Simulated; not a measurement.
```csv
atom,x (Å),y (Å),z (Å)
Al,-0.4413,-0.5966,-0.3316
C,0.9794,-0.0845,-1.5435
H,-0.8294,-2.0481,0.1406
H,0.9701,-0.1652,1.3352
H,-1.7374,1.0651,1.5829
F,-1.6071,0.5732,0.0132
H,0.3628,0.0598,1.7291
F,-1.4948,1.1505,2.4855
H,0.6655,-0.2304,-2.5824
H,1.2548,0.9674,-1.4334
H,1.8773,-0.6915,-1.3957
```

The product side of a reaction path; geometry: PBE0-D4/def2-TZVP.

Method: RKS PBE0-D4/def2-TZVPP.

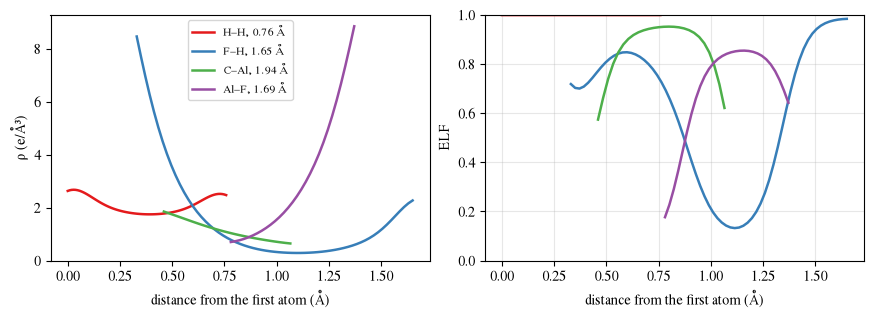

CH₄AlF···H₂···HF. Total electron density and ELF along straight lines between neighbouring atoms. The curves leave out the atomic cores.

> What can be read from the curves?

H–H (0.76 Å): ρ is about 1.7 e/Å³ halfway; the ELF peaks at about 1 between the atoms.
F6···H5 (1.65 Å): the density falls to about 0.29 e/Å³ on the way; the ELF dips to about 0.15 between them: a closed-shell contact with the geometry of a hydrogen bond.
C–Al (1.94 Å): the density is about 0.75 e/Å³ at the midpoint; the ELF peaks at about 0.95 between the atoms, as expected for a polar covalent bond.
Al–F (1.69 Å): the density is about 0.82 e/Å³ at the midpoint; the ELF peaks at about 0.85 in the valence shell of F, 0.5 Å from its nucleus, and is about 0.35 at the midpoint.

The PBE0-D4/def2-TZVPP run behind this (11 atoms in its input) took 7 s (wall time) on 4 threads of AMD EPYC. The command was `dft run in.yaml --threads 4 --pin off --events-out ev --progress --plain --max-ram 9574MiB`. The host was shared, and the program was a development build.
